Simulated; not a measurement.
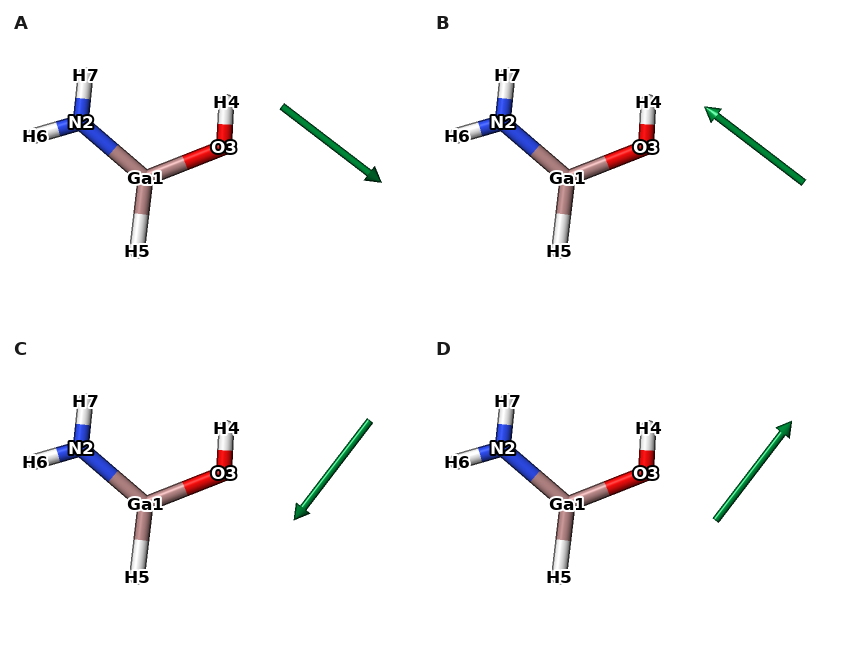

The same molecule four times, each with an arrow. The geometry was computed by an optimisation with PBE0-D4/def2-TZVP. Method: RKS PBE0-D4/def2-TZVP.

### Which arrow points along the dipole moment, from the negative to the positive end?

B. The dipole moment is 2.39 D; it points from the side of O3, H5 to the side of H6, H7 (the outermost atoms at the two ends).

The PBE0-D4/def2-TZVP run behind this (7 atoms in its input) took 44 s (wall time) on 2 threads (processor not recorded). The program was a development build.
